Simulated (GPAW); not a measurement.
# Zr chain with one N atom in line: one junction, four ways to compute it

The conductance of a Zr chain with one N atom in line at zero bias, for electrons of each energy, on one geometry (GPAW), by PBE and DZP basis; PBE and SZP basis; PBE and SZ basis; revPBE and DZP basis. SZ, SZP and DZP are atomic-orbital bases of growing size. The atoms stand where they were built, without relaxation. Both spins are treated alike.

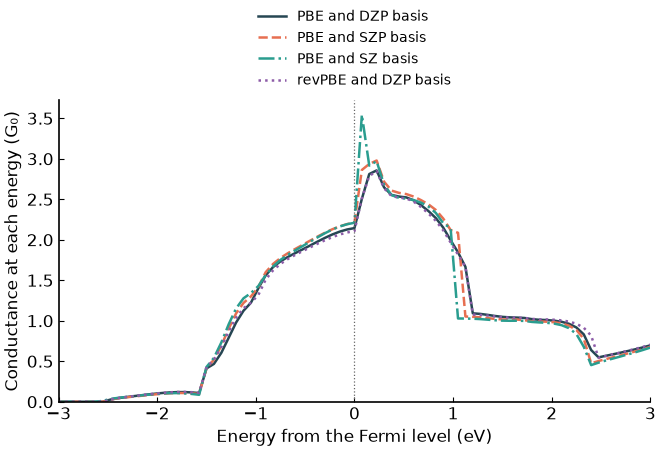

| run | conductance at the Fermi level (G₀ = 2e²/h) |
| --- | --- |
| PBE and DZP basis | 2.14 |
| PBE and SZP basis | 2.21 |
| PBE and SZ basis | 2.21 |
| revPBE and DZP basis | 2.11 |

At the Fermi level the conductances lie within 6 % of each other. The largest difference from the first one anywhere in the window is 1.0 G₀. Peaks and dips narrower than the step between energies can be missed or misdrawn.

Wall times in the study that this comes from, which may hold more runs than are used here (GPAW, transmission, Zr12N, 13 atoms, k-mesh 1×1×3, transverse mesh 1×1), all on 1 thread of Arm Neoverse V2, shared host:

| level | basis | wall time |
| --- | --- | --- |
| PBE, LCAO | dzp | 2.9 min |
| PBE, LCAO | szp(dzp) | 2 min |
| PBE, LCAO | sz(dzp) | 93 s |
| revPBE, LCAO | dzp | 2.7 min |
